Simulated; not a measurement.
**Simulated STM of Pd(100)-p(2x2)-C, hollow site**

What would an STM show on Pd(100)-p(2x2)-C, hollow site at several biases?

Program: an electronic-structure code. Level of theory: plane-wave DFT, PBE, built-in PAW, in the first sound run; inputs show where later runs differ. Results are calculated unless marked as measured.

### 1. The starting structure

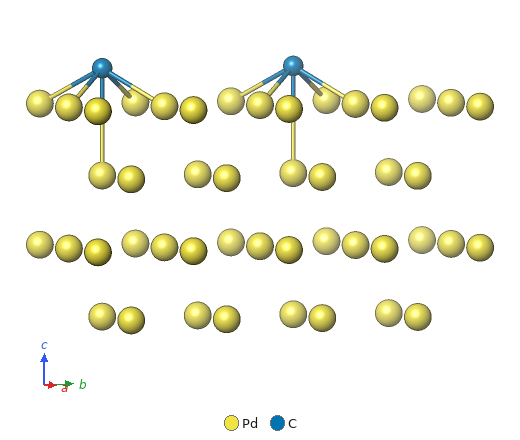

Start, viewed from the side, with the c axis up; palladium yellow, carbon blue. 1×2×1 cells are drawn. Bonds to atoms that aren't drawn are left out. Some periodic images of atoms are drawn too.

The cell holds 17 atoms: 16 Pd and 1 C. Cell: a = 5.501 Å, b = 5.501 Å, c = 23.847 Å, α = 90.0°, β = 90.0°, γ = 90.0°. Vacuum lies along c.

### 2. Relaxation

The structure is relaxed first, because levels and dipoles at a surface follow the positions of the outer atoms.

input.yaml reads:

```yaml
crystal:
  lattice:
    - [5.5012907576, 0.0, 0.0]
    - [0.0, 5.5012907576, 0.0]
    - [0.0, 0.0, 23.847114124]
  atoms:
    - { symbol: Pd, position: [0.25, 0.25, 0.3564372593] }
    - { symbol: Pd, position: [0.25, 0.75, 0.3564372593] }
    - { symbol: Pd, position: [0.75, 0.25, 0.3564372593] }
    - { symbol: Pd, position: [0.75, 0.75, 0.3564372593] }
    - { symbol: Pd, position: [0.0, 0.0, 0.437998491] }
    - { symbol: Pd, position: [0.0, 0.5, 0.437998491] }
    - { symbol: Pd, position: [0.5, 0.0, 0.437998491] }
    - { symbol: Pd, position: [0.5, 0.5, 0.437998491] }
    - { symbol: Pd, position: [0.25, 0.25, 0.5195597226] }
    - { symbol: Pd, position: [0.25, 0.75, 0.5195597226] }
    - { symbol: Pd, position: [0.75, 0.25, 0.5195597226] }
    - { symbol: Pd, position: [0.75, 0.75, 0.5195597226] }
    - { symbol: Pd, position: [0.0, 0.0, 0.6011209543] }
    - { symbol: Pd, position: [0.0, 0.5, 0.6011209543] }
    - { symbol: Pd, position: [0.5, 0.0, 0.6011209543] }
    - { symbol: Pd, position: [0.5, 0.5, 0.6011209543] }
    - { symbol: C, position: [0.25, 0.25, 0.6435627407] }
kpoints:
  mp_grid: { grid: [5, 5, 1] }
hamiltonian:
  xc: pbe
scf:
  occupations: { method: fermi_dirac, width: 0.1 }
  convergence: { dr2_threshold: 1.0e-08 }
efield:
  axis: 3
  dipole_correction: true
  ramp_position: 0.97
  ramp_width: 0.06
relax:
  f_tol: 0.015
  max_steps: 90
  constraints: [{ sites: [0, 1, 2, 3, 4, 5, 6, 7] }]
output:
  write_potential: true
  write_density: true
  volumetric_format: npy
```

Run with:

```bash
> dft run input.yaml --threads 4 --pin off --max-ram 12288MiB --backend cpu --events-out ev --progress --plain --runs-dir out
```

Numbers of over 12 decimals in the logs are rounded to 6 here.

The program printed:

```text
Engine: dft, aarch64-unknown-linux-gnu
Pseudopotentials: kind: paw
Pseudopotential: Pd, paw, valence charge 18, recommended cutoff 420 eV (normal), Pd.paw
Pseudopotential: C, paw, valence charge 4, recommended cutoff 420 eV (normal), C.paw
Functional definition: PBE
  parameter kappa = 0.804
  parameter beta = 0.066725
  exchange = pbe_x(kappa = kappa, mu = beta*pi^2/3)
  correlation = pbe_c(beta = beta)
Crystal: 17 atoms, lattice volume = 721.714 Å³
Basis set: ecut = 420 eV, 14051 PW (Γ), exchange–correlation on 80×80×320 points (8 copies of the dense FFT grid, shifted against one another)
Bands: 176, of which v1, the nominal top of the filled ones, is band 146 counted from 1 (145 counted from 0)
Symmetry: 8 space group operations
Space group: P4mm (ITA 99), of the structure as read, at distance tolerance 9.0e-5 Å
k-points: 6 of 25
Non-local potential: Pd, projectors of the file, l = 0: 2, l = 1: 2, l = 2: 2, l = 3: 1
Non-local potential: C, projectors of the file, l = 0: 2, l = 1: 2, l = 2: 1
PAW form: soft (Blöchl's): semilocal exchange-correlation on the pseudo side does not see the compensation charge
PAW one-centre angular grid: Pd, 590 points (default); XC on 64 Gauss nodes
PAW one-centre angular grid: C, 110 points (default); XC on 64 Gauss nodes
Initial density: superposition of atomic densities (neutral atoms: chi_scale 0, normalization atom), corrected by the library's trained network
Initial wavefunctions: pseudopotential atomic-orbital guess
Functional: x = pbe(κ = 0.804, μ = 0.219515), c = pbe(β = 0.066725)
SCF iter   1: F=—  HF=-111810.062795 eV  |F-HF|=—  |Δ(HF+E_count)|=         —  Δρ=9.83e-3  dr2=6.01e0  ethr=1.77e-3  p=-0.054 e·Å  D=-1.35e-2 V/Å  ΔV_dip=0.32 eV  dr2_dipole=1.06e0  V_vac-E_F(+/−)=5.19/4.87 eV  ⟨swp⟩=7.8  Hψ=4657  notcnv=0  defer=36
efield: sawtooth ramp at fractional position 0.9700 (set: `efield.ramp_position`, or a place that a band, a saddle search or an elastic batch's reference lends), width 0.0600; the density the first Hamiltonian is built on has a dipole p = -0.054 e·Å; the dipole correction subtracts the counter field D = -1.35e-2 V/Å, which shifts the + side's vacuum level by +0.32 eV against the − side's; the planar-averaged density in the ramp window peaks in size at 1.2e-5 e/Å³
preconditioner: auto → LDOS  [metal: Δε(μ)=0.014 eV  Ē_g=6.776 eV  σ=0.100 eV  W_gap=0.04  n_scr=148 (ndim 8)  ℏωp=17.7 eV  f_vac=0.609  D(μ)=27.87/eV (n_scr^D=240)  β→1.0]
SCF iter   2: F=—  HF=-111809.910394 eV  |F-HF|=—  |Δ(HF+E_count)|=   1.52e-1  Δρ=6.40e-3  dr2=3.82e-1  ethr=1.77e-3  p=-0.098 e·Å  D=-2.45e-2 V/Å  ΔV_dip=0.58 eV  dr2_dipole=7.31e-3  V_vac-E_F(+/−)=5.68/5.10 eV  ⟨swp⟩=2.2  Hψ=1288  notcnv=0  defer=80
SCF iter   3: F=—  HF=-111809.859371 eV  |F-HF|=—  |Δ(HF+E_count)|=   5.10e-2  Δρ=2.06e-3  dr2=1.99e-1  ethr=1.31e-4  p=-0.086 e·Å  D=-2.16e-2 V/Å  ΔV_dip=0.52 eV  dr2_dipole=8.50e-4  V_vac-E_F(+/−)=5.52/5.01 eV  ⟨swp⟩=2.0  Hψ=1552  notcnv=0  defer=80
SCF iter   4: F=—  HF=-111809.856339 eV  |F-HF|=—  |Δ(HF+E_count)|=   3.03e-3  Δρ=1.37e-3  dr2=5.38e-2  ethr=6.82e-5  p=-0.087 e·Å  D=-2.18e-2 V/Å  ΔV_dip=0.52 eV  dr2_dipole=1.11e-4  V_vac-E_F(+/−)=5.56/5.04 eV  ⟨swp⟩=1.2  Hψ=981  notcnv=0  defer=80
SCF iter   5: F=—  HF=-111809.856536 eV  |F-HF|=—  |Δ(HF+E_count)|=   1.97e-4  Δρ=6.30e-4  dr2=7.76e-3  ethr=1.84e-5  p=-0.087 e·Å  D=-2.19e-2 V/Å  ΔV_dip=0.52 eV  dr2_dipole=6.19e-4  V_vac-E_F(+/−)=5.59/5.07 eV  ⟨swp⟩=1.8  Hψ=1160  notcnv=0  defer=80
SCF iter   6: F=—  HF=-111809.856064 eV  |F-HF|=—  |Δ(HF+E_count)|=   4.72e-4  Δρ=2.08e-4  dr2=7.00e-4  ethr=2.66e-6  p=-0.086 e·Å  D=-2.15e-2 V/Å  ΔV_dip=0.51 eV  dr2_dipole=5.55e-5  V_vac-E_F(+/−)=5.58/5.07 eV  ⟨swp⟩=2.0  Hψ=1417  notcnv=0  defer=80
SCF iter   7: F=—  HF=-111809.856109 eV  |F-HF|=—  |Δ(HF+E_count)|=   4.54e-5  Δρ=1.03e-4  dr2=1.40e-4  ethr=2.40e-7  p=-0.086 e·Å  D=-2.16e-2 V/Å  ΔV_dip=0.52 eV  dr2_dipole=2.58e-6  V_vac-E_F(+/−)=5.58/5.07 eV  ⟨swp⟩=1.3  Hψ=1048  notcnv=0  defer=80
SCF iter   8: F=—  HF=-111809.856159 eV  |F-HF|=—  |Δ(HF+E_count)|=   5.02e-5  Δρ=4.88e-5  dr2=4.36e-5  ethr=4.78e-8  p=-0.086 e·Å  D=-2.16e-2 V/Å  ΔV_dip=0.51 eV  dr2_dipole=3.26e-6  V_vac-E_F(+/−)=5.58/5.07 eV  ⟨swp⟩=1.5  Hψ=1070  notcnv=0  defer=80
SCF iter   9: F=—  HF=-111809.856198 eV  |F-HF|=—  |Δ(HF+E_count)|=   3.83e-5  Δρ=1.96e-5  dr2=5.79e-6  ethr=1.49e-8  p=-0.086 e·Å  D=-2.16e-2 V/Å  ΔV_dip=0.52 eV  dr2_dipole=1.39e-8  V_vac-E_F(+/−)=5.58/5.07 eV  ⟨swp⟩=2.0  Hψ=1423  notcnv=0  defer=80
SCF iter  10: F=—  HF=-111809.855703 eV  |F-HF|=—  |Δ(HF+E_count)|=   4.95e-4  Δρ=6.01e-6  dr2=7.57e-7  ethr=1.98e-9  p=-0.086 e·Å  D=-2.16e-2 V/Å  ΔV_dip=0.52 eV  dr2_dipole=4.81e-8  V_vac-E_F(+/−)=5.58/5.07 eV  ⟨swp⟩=2.2  Hψ=1558  notcnv=0  defer=80
SCF iter  11: F=—  HF=-111809.855703 eV  |F-HF|=—  |Δ(HF+E_count)|=   6.12e-7  Δρ=2.41e-6  dr2=7.68e-8  ethr=2.59e-10  p=-0.086 e·Å  D=-2.16e-2 V/Å  ΔV_dip=0.52 eV  dr2_dipole=4.03e-9  V_vac-E_F(+/−)=5.58/5.07 eV  ⟨swp⟩=2.5  Hψ=1513  notcnv=0  defer=80
SCF iter  12: F=—  HF=-111809.855703 eV  |F-HF|=—  |Δ(HF+E_count)|=   1.92e-7  Δρ=9.04e-7  dr2=1.30e-8  ethr=2.63e-11  p=-0.086 e·Å  D=-2.16e-2 V/Å  ΔV_dip=0.52 eV  dr2_dipole=6.20e-10  V_vac-E_F(+/−)=5.58/5.07 eV  ⟨swp⟩=2.2  Hψ=1484  notcnv=0  defer=80
SCF iter  13: F=-111809.855703 eV  HF=-111809.855703 eV  |F-HF|=7.67e-9  |Δ(HF+E_count)|=   2.44e-8  Δρ=4.88e-7  dr2=3.58e-9  ethr=3.42e-12  p=-0.086 e·Å  D=-2.16e-2 V/Å  ΔV_dip=0.52 eV  dr2_dipole=3.32e-11  V_vac-E_F(+/−)=5.58/5.07 eV  ⟨swp⟩=8.5  Hψ=6231  notcnv=0
SCF 1 converged in 13 iterations: F = -111809.855703 eV  dr2 = 3.58e-9
  greatest PAW one-centre occupation: 0.999 electrons in one spin orbital (limit 2), on the Pd atom at site 0 (counted from 0), in its partial waves of l = 0
relax step   1: F+E_penalty+E_count = -111809.85570348 eV  Δ(F+E_penalty+E_count) = +0.000e0 eV  max|allowed force component| = 3.047e0 eV/Å  Δτ_max = 0.0000 Å  (13 SCF iters, accepted)
Initial density: handed on by an earlier stage of this run
Initial wavefunctions: those handed on with the density
iter 1 solved again at ethr=4.91e-4 eV; its pass at ethr=3.10e-3 eV (dr2=1.43e0 eV) is discarded
SCF iter   1: F=—  HF=-111811.013968 eV  |F-HF|=—  |Δ(HF+E_count)|=         —  Δρ=1.31e-2  dr2=1.41e0  ethr=4.91e-4  p=-0.086 e·Å  D=-2.16e-2 V/Å  ΔV_dip=0.52 eV  dr2_dipole=8.68e-2  V_vac-E_F(+/−)=5.60/5.09 eV  ⟨swp⟩=1.2  Hψ=4226  notcnv=0  defer=67
[...]
relax step   7: F+E_penalty+E_count = -111811.31415923 eV  Δ(F+E_penalty+E_count) = -2.477e-2 eV  max|allowed force component| = 2.502e-2 eV/Å  Δτ_max = 0.0463 Å  (10 SCF iters, accepted)
SCF iter   1: F=—  HF=-111811.315289 eV  |F-HF|=—  |Δ(HF+E_count)|=         —  Δρ=5.37e-4  dr2=2.37e-3  ethr=6.49e-6  p=-0.015 e·Å  D=-3.79e-3 V/Å  ΔV_dip=0.09 eV  dr2_dipole=1.87e-5  V_vac-E_F(+/−)=5.19/5.10 eV  ⟨swp⟩=2.5  Hψ=1891  notcnv=0  defer=81
efield: sawtooth ramp at fractional position 0.9700 (set: `efield.ramp_position`, or a place that a band, a saddle search or an elastic batch's reference lends), width 0.0600; the density the first Hamiltonian is built on has a dipole p = -0.015 e·Å; the dipole correction subtracts the counter field D = -3.79e-3 V/Å, which shifts the + side's vacuum level by +0.09 eV against the − side's; the planar-averaged density in the ramp window peaks in size at 2.3e-6 e/Å³
preconditioner: auto → LDOS  [metal: Δε(μ)=0.018 eV  Ē_g=7.033 eV  σ=0.100 eV  W_gap=0.04  n_scr=148 (ndim 8)  ℏωp=17.7 eV  f_vac=0.607  D(μ)=23.66/eV (n_scr^D=166)  β→1.0]
SCF iter   2: F=—  HF=-111811.315569 eV  |F-HF|=—  |Δ(HF+E_count)|=   2.81e-4  Δρ=4.63e-4  dr2=4.26e-3  ethr=8.11e-7  p=-0.019 e·Å  D=-4.85e-3 V/Å  ΔV_dip=0.12 eV  dr2_dipole=4.19e-4  V_vac-E_F(+/−)=5.22/5.10 eV  ⟨swp⟩=3.0  Hψ=2378  notcnv=0  defer=81
SCF iter   3: F=—  HF=-111811.314737 eV  |F-HF|=—  |Δ(HF+E_count)|=   8.32e-4  Δρ=6.62e-5  dr2=1.00e-4  ethr=8.11e-7  p=-0.016 e·Å  D=-4.03e-3 V/Å  ΔV_dip=0.10 eV  dr2_dipole=3.73e-5  V_vac-E_F(+/−)=5.20/5.10 eV  ⟨swp⟩=2.7  Hψ=1584  notcnv=0  defer=81
SCF iter   4: F=—  HF=-111811.314843 eV  |F-HF|=—  |Δ(HF+E_count)|=   1.06e-4  Δρ=4.17e-5  dr2=1.92e-5  ethr=3.42e-8  p=-0.016 e·Å  D=-3.91e-3 V/Å  ΔV_dip=0.09 eV  dr2_dipole=1.10e-7  V_vac-E_F(+/−)=5.20/5.10 eV  ⟨swp⟩=2.0  Hψ=1488  notcnv=0  defer=81
SCF iter   5: F=—  HF=-111811.314324 eV  |F-HF|=—  |Δ(HF+E_count)|=   5.19e-4  Δρ=1.00e-5  dr2=2.45e-6  ethr=6.57e-9  p=-0.016 e·Å  D=-3.89e-3 V/Å  ΔV_dip=0.09 eV  dr2_dipole=5.48e-7  V_vac-E_F(+/−)=5.20/5.10 eV  ⟨swp⟩=2.2  Hψ=1486  notcnv=0  defer=81
SCF iter   6: F=—  HF=-111811.314325 eV  |F-HF|=—  |Δ(HF+E_count)|=   5.50e-7  Δρ=5.10e-6  dr2=5.23e-7  ethr=8.37e-10  p=-0.015 e·Å  D=-3.88e-3 V/Å  ΔV_dip=0.09 eV  dr2_dipole=3.38e-8  V_vac-E_F(+/−)=5.20/5.10 eV  ⟨swp⟩=2.0  Hψ=1297  notcnv=0  defer=81
SCF iter   7: F=—  HF=-111811.314325 eV  |F-HF|=—  |Δ(HF+E_count)|=   3.44e-7  Δρ=1.98e-6  dr2=6.32e-8  ethr=1.79e-10  p=-0.015 e·Å  D=-3.89e-3 V/Å  ΔV_dip=0.09 eV  dr2_dipole=4.51e-11  V_vac-E_F(+/−)=5.20/5.10 eV  ⟨swp⟩=1.7  Hψ=1266  notcnv=0  defer=81
SCF iter   8: F=—  HF=-111811.314325 eV  |F-HF|=—  |Δ(HF+E_count)|=   6.19e-8  Δρ=9.31e-7  dr2=1.16e-8  ethr=2.16e-11  p=-0.016 e·Å  D=-3.89e-3 V/Å  ΔV_dip=0.09 eV  dr2_dipole=8.59e-14  V_vac-E_F(+/−)=5.20/5.10 eV  ⟨swp⟩=2.0  Hψ=1225  notcnv=0  defer=81
SCF iter   9: F=-111811.314325 eV  HF=-111811.314325 eV  |F-HF|=1.05e-8  |Δ(HF+E_count)|=   4.58e-8  Δρ=3.75e-7  dr2=1.52e-9  ethr=3.42e-12  p=-0.016 e·Å  D=-3.89e-3 V/Å  ΔV_dip=0.09 eV  dr2_dipole=8.26e-12  V_vac-E_F(+/−)=5.20/5.10 eV  ⟨swp⟩=8.2  Hψ=6129  notcnv=0
SCF 8 converged in 9 iterations: F = -111811.314325 eV  dr2 = 1.52e-9
relax step   8: F+E_penalty+E_count = -111811.31432523 eV  Δ(F+E_penalty+E_count) = -1.660e-4 eV  max|allowed force component| = 8.997e-3 eV/Å  Δτ_max = 0.0073 Å  (9 SCF iters, accepted)
NSCF: frozen V_eff on 6 k-points
the band table was solved once a step of the walk had ended and its energy, with any forces and stress, was formed, with the checks that follow a solve (5116 applications of the Hamiltonian). They found nothing against the state; the energy, forces and stress were not computed again (output.eigenvalues in the input reference)
SCF converged after 9 iterations
Free energy (F): -111811.314325 eV
Harris-Foulkes:  -111811.314325 eV  (|F-HF|=1.05e-8)
Internal energy: -111810.544399 eV  (E = F + TS)
E sigma→0 (E₀):  -111810.929362 eV
Entropy (-TS):   -0.769927 eV (-45.290 meV/atom)
Fermi energy:    3.185490 eV
Dipole field:    D = -0.003889 V/Å  (p = -0.015511 e·Å, saw-weighted, corrected)
Work function:   Φ+ = 5.1968 eV   Φ− = 5.1040 eV
Levels:          The Fermi level and band energies are counted from a zero that moves with the ramp; work functions are not
--- Per-component energies (eV) ---
  E_band       = -6941.555069
  E_kinetic    = 8301.340247
  E_local      = -479218.077567  (includes V_loc(G=0)·N_el)
  E_nonlocal   = 3508.433487
  E_hartree    = 234591.923984
  E_xc         = -2737.412378
  E_vxc        = -3432.155578  (∫ρ·V_xc dr)
  E_paw        = -60107.376181  (= ΣΔE_a)
  E_vpaw       = -5284.505954  (= ΣTr[D̂ρ^β])
  E_aug_tail   = 0.003424  (compensation charges beyond the density's cutoff)
  E_efield     = 0.000030  (sawtooth field / dipole correction)
  E_vefield    = -0.442103  (∫n·V_field dr)
  E_ewald      = 183850.620555
  E_smearing   = -0.769927  (= −TS)
  E_closure    = 0.000000  (closes the sum)
  Σ components = -111811.314325   (vs F -111811.314325, Δ=0.00e0)
--- Forces (eV/Å), atoms counted from 1 ---
  atom   1  Pd     0.00000000     0.00000000    -0.25857585
  atom   2  Pd    -0.00000000     0.00000000    -0.13996289
  atom   3  Pd     0.00000000     0.00000000    -0.13996289
  atom   4  Pd    -0.00000000     0.00000000    -0.25971340
  atom   5  Pd    -0.03470031    -0.03470031     0.19760318
  atom   6  Pd    -0.03470031     0.03470031     0.19760318
  atom   7  Pd     0.03470031    -0.03470031     0.19760318
  atom   8  Pd     0.03470031     0.03470031     0.19760318
  atom   9  Pd     0.00000000     0.00000000    -0.00739326
  atom  10  Pd    -0.00000000     0.00000000    -0.00899714
  atom  11  Pd     0.00000000     0.00000000    -0.00899714
  atom  12  Pd    -0.00000000     0.00000000    -0.00297158
  atom  13  Pd    -0.00670552    -0.00670552     0.00883749
  atom  14  Pd    -0.00670552     0.00670552     0.00883749
  atom  15  Pd     0.00670552    -0.00670552     0.00883749
  atom  16  Pd     0.00670552     0.00670552     0.00883749
  atom  17  C      0.00000000     0.00000000     0.00080428
  max |Σ_I F_I| component: 7.18e-6 eV/Å
--- Band table (eV; the first three rows and the last of 6) ---
  k-point 0: bands = [... 142 lower, 3.1895, 3.1895, 3.3456, 3.4912, 3.5418, 3.5559, 3.8311, 4.3919, ... 26 higher]
  k-point 1: bands = [... 142 lower, 3.0435, 3.0541, 3.2070, 3.2282, 3.2774, 3.5266, 3.6253, 3.7205, ... 26 higher]
  k-point 2: bands = [... 142 lower, 3.0169, 3.0463, 3.0763, 3.1344, 3.1390, 3.2204, 3.2954, 3.9205, ... 26 higher]
  k-point 5: bands = [... 142 lower, 2.5266, 2.8345, 2.9751, 3.0186, 3.0470, 3.0689, 3.1304, 3.5020, ... 26 higher]
--- Relaxed structure (8 steps of the walk, 8 accepted, 0 SCFs on fresh bases) ---
  F+E_penalty+E_count = -111811.31432523 eV   max|allowed force component| = 8.997e-3 eV/Å
  atoms:
    - { symbol: Pd, position: [0.250000, 0.250000, 0.356437] }
    - { symbol: Pd, position: [0.250000, 0.750000, 0.356437] }
    - { symbol: Pd, position: [0.750000, 0.250000, 0.356437] }
    - { symbol: Pd, position: [0.750000, 0.750000, 0.356437] }
    - { symbol: Pd, position: [0.0, 0.0, 0.437998] }
    - { symbol: Pd, position: [0.0, 0.500000, 0.437998] }
    - { symbol: Pd, position: [0.500000, 0.0, 0.437998] }
    - { symbol: Pd, position: [0.500000, 0.500000, 0.437998] }
    - { symbol: Pd, position: [0.250000, 0.250000, 0.523268] }
    - { symbol: Pd, position: [0.250000, 0.750000, 0.521799] }
    - { symbol: Pd, position: [0.750000, 0.250000, 0.521799] }
    - { symbol: Pd, position: [0.750000, 0.750000, 0.524569] }
    - { symbol: Pd, position: [-0.00404078, -0.00404078, 0.610462] }
    - { symbol: Pd, position: [-0.00404078, 0.504041, 0.610462] }
    - { symbol: Pd, position: [0.504041, -0.00404078, 0.610462] }
    - { symbol: Pd, position: [0.504041, 0.504041, 0.610462] }
    - { symbol: C, position: [0.250000, 0.250000, 0.608465] }
```

The job ended after 2.8 min (4 threads of Arm Neoverse V2, shared host; peak memory 2.7 GiB).

Step by step:

```
step  energy less that of the first step (eV)  largest force component (eV/Å)
   1                                   0.0000                          3.0468
   2                                  -0.8800                          1.8550
   3                                  -1.1705                          0.6584
   4                                  -1.2859                          0.4727
   5                                  -1.4012                          0.4912
   6                                  -1.4337                          0.7849
   7                                  -1.4585                          0.0250
   8                                  -1.4586                          0.0090
```

The run keeps the 8 symmetry operations that it works with, so distortions that break them were not tested.

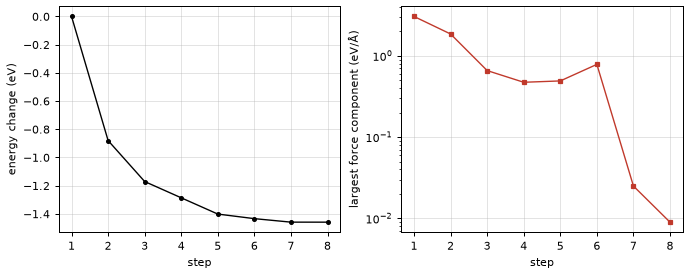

Energy and largest force along the relaxation.

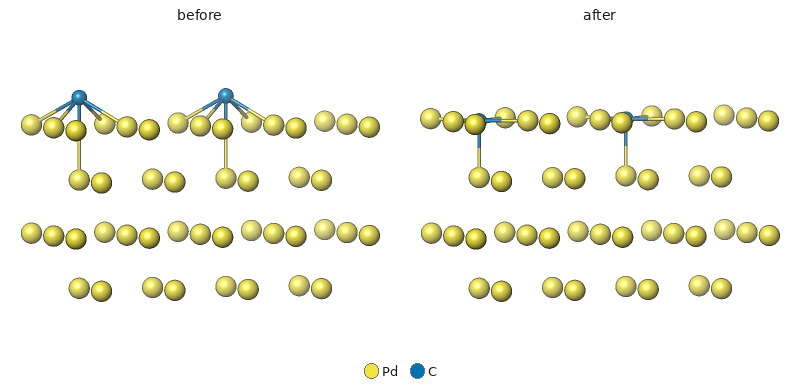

Before and after, at one scale. Bonds to atoms that aren't drawn are left out.

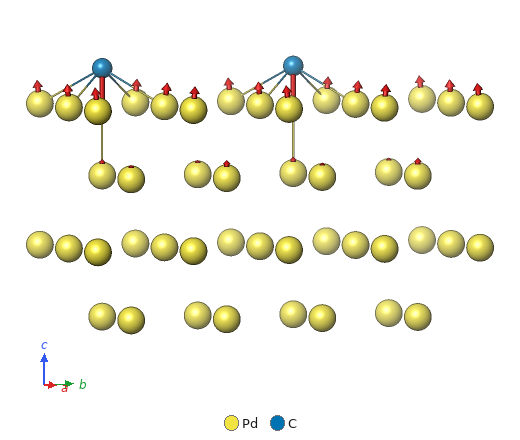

Displacements in the relaxation, exaggerated; the longest in the cell stands for 0.84 Å. Bonds to atoms that aren't drawn are left out. 1×2×1 cells are drawn. Some periodic images of atoms are drawn too.

The atoms that moved most (Å):

```
atom      dx      dy      dz  length
 C17   0.000   0.000  -0.837   0.837
Pd13  -0.022  -0.022   0.223   0.225
Pd15   0.022  -0.022   0.223   0.225
Pd14  -0.022   0.022   0.223   0.225
Pd16   0.022   0.022   0.223   0.225
Pd12   0.000   0.000   0.119   0.119
 Pd9   0.000   0.000   0.088   0.088
Pd10   0.000   0.000   0.053   0.053
```

This step gave:

```yaml
energy_at_zero_smearing: -111810.9294 eV
work_function_upper_face: 5.197 eV
work_function_lower_face: 5.104 eV
dipole_along_the_normal: -0.01551 e·Å
step_between_the_vacuum_levels: 0.09275 eV
```

The relaxation took 8 steps and lowered the energy by 1.5 eV; the largest force on the free atoms ends at 0.0090 eV/Å.

The work function of the upper face is 5.20 eV.

[end of part 1 of 3]

[Logs are printed without paths, hosts, clocks, repeated set-up lines and the standing remarks that a program may print on its own settings, such as how far it seeks lower states.]

[Hosts, paths, dates, database ids (printed as entryN), source tags and the programs' standing remarks are cut or masked in the printed files.]
